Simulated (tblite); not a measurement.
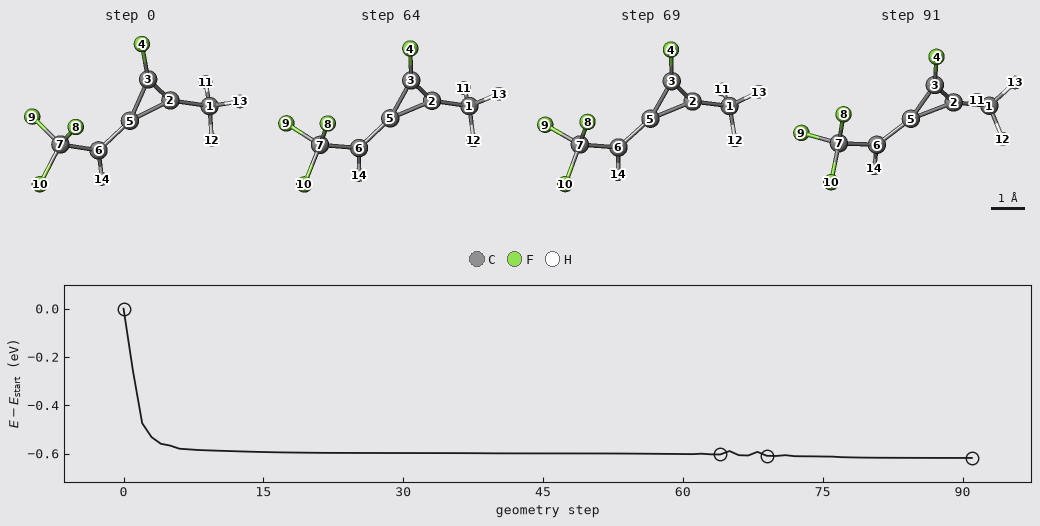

Frames of a relaxation of C6H4F4, marked on the history of the run. The picture is a ball-and-stick view, seen at a tilt.

All numbers below come from tblite 0.8.0, GFN2-xTB geometry optimisation, gas phase. 

What happens along the run?

Over 91 geometry steps the energy falls by 0.618 eV. The largest moves after the best rigid fit, 0.70 Å, are those of F4 and H13. By element the largest moves are F 0.70 Å, H 0.70 Å, C 0.35 Å. Near-neighbour distances that change, for instance: C3–F4 1.383 → 1.308 Å, C7–F8 1.396 → 1.340 Å, C1–C2 1.516 → 1.462 Å, C7–F10 1.390 → 1.350 Å. Among the angles between lasting bonds that change: C7–C6–H14 122.3° → 115.0°, C6–C7–F9 106.2° → 112.4°, F8–C7–F9 112.3° → 106.3°. Among other motions, torsion angles change about C1–C2 by about 50°, C6–C7 by about 35°. From step 0 to 64: F4 moves most (0.31 Å), energy −0.604 eV. From step 64 to 69: H13 moves most (0.08 Å), energy −0.005 eV. From step 69 to 91: F and H atoms move most (0.37 Å), energy −0.009 eV.

| step | E − E(0), eV |
| --- | --- |
| 0 | 0.0000 |
| 1 | -0.2558 |
| 2 | -0.4746 |
| 3 | -0.5320 |
| 4 | -0.5597 |
| 5 | -0.5672 |
| 6 | -0.5801 |
| 7 | -0.5828 |
| 8 | -0.5854 |
| 9 | -0.5869 |
| 10 | -0.5882 |
| 14 | -0.5929 |
| 19 | -0.5963 |
| 23 | -0.5974 |
| 27 | -0.5978 |
| 31 | -0.5981 |
| 36 | -0.5984 |
| 40 | -0.5993 |
| 44 | -0.5995 |
| 48 | -0.5996 |
| 53 | -0.6000 |
| 57 | -0.6011 |
| 61 | -0.6026 |
| 65 | -0.5897 |
| 70 | -0.6101 |
| 74 | -0.6118 |
| 78 | -0.6160 |
| 82 | -0.6176 |
| 87 | -0.6182 |
| 91 | -0.6183 |

Run time: the GFN2-xTB geometry optimisation behind this (14 atoms in its input) took 0.55 s on one thread of Arm Neoverse V1, with a peak memory of 0.18 GiB. The host was shared with other jobs.
